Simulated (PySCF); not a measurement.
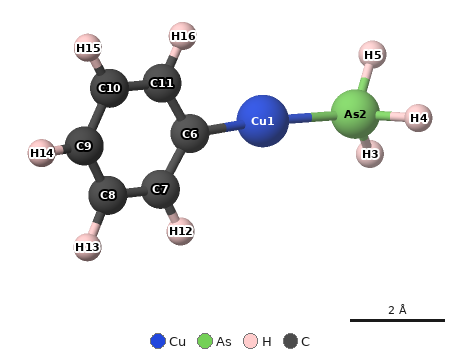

C$_{6}$H$_{8}$AsCu, before the relaxation. A ball-and-stick model, seen from a free direction.

The start comes from GFN2-xTB. Its atoms were then displaced at random by about 0.03 Å.

All numbers below come from PBE0-D3(BJ)/def2-SVP geometry optimisation, gas phase in PySCF.

```xyz
16

Cu    0.0409   -0.1441    1.7700
As   -0.0496   -0.0887    4.1221
H    -1.0539   -0.8332    4.9453
H    -0.1206    1.1816    4.8941
H     1.1215   -0.5158    4.9158
C    -0.0121   -0.0041   -0.2114
C    -1.1442   -0.0904   -0.9777
C    -1.1246   -0.0325   -2.3772
C     0.0158    0.0730   -2.9962
C     1.1947    0.1189   -2.3093
C     1.1571    0.0805   -0.9292
H    -2.1145   -0.1656   -0.4574
H    -2.1916   -0.0735   -2.9322
H    -0.0203    0.0932   -4.1145
H     2.1334    0.1778   -2.8618
H     2.1334    0.1888   -0.4140
```

**Where does the relaxation end?**

The energy falls by 15.5 kcal/mol in 9 geometry steps. The atom that moves furthest after the best rigid fit is H3 (0.13 Å). Largest moves by element: H 0.13 Å, C 0.10 Å, Cu 0.09 Å, As 0.07 Å. Near-neighbour distances that change, for instance: C8–H13 1.203 → 1.094 Å, C8–C9 1.302 → 1.394 Å, Cu1–C6 1.987 → 1.909 Å, As2–H5 1.478 → 1.512 Å. Among the angles between lasting bonds that change: H4–As2–H5 90.3° → 96.9°, As2–Cu1–C6 173.4° → 178.7°, C9–C8–H13 124.1° → 119.9°.

The structure at the end:

```xyz
16

Cu    0.0037   -0.0640    1.7424
As   -0.0218   -0.0742    4.0642
H    -1.0825   -0.8443    4.8170
H    -0.1756    1.2290    4.8148
H     1.1666   -0.5929    4.8415
C     0.0081   -0.0172   -0.1664
C    -1.1843   -0.0819   -0.9132
C    -1.1927   -0.0445   -2.3089
C     0.0061    0.0605   -3.0129
C     1.2059    0.1270   -2.3060
C     1.1991    0.0883   -0.9102
H    -2.1480   -0.1644   -0.3987
H    -2.1415   -0.0971   -2.8517
H     0.0052    0.0901   -4.1059
H     2.1539    0.2091   -2.8462
H     2.1635    0.1426   -0.3933
```

After the run, drawn alike:

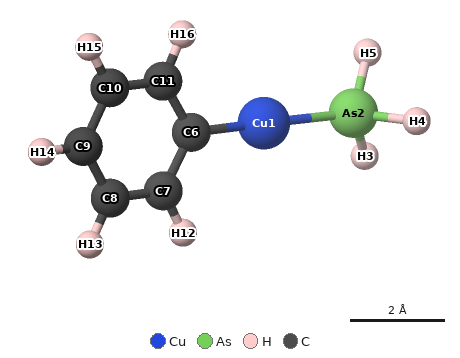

Cost: the PBE0-D3(BJ)/def2-SVP geometry optimisation behind this (16 atoms in its input) took 4.3 min of wall time on one thread of Arm Neoverse V1, with a peak memory of 0.91 GiB. The host was shared, so the time is rough.
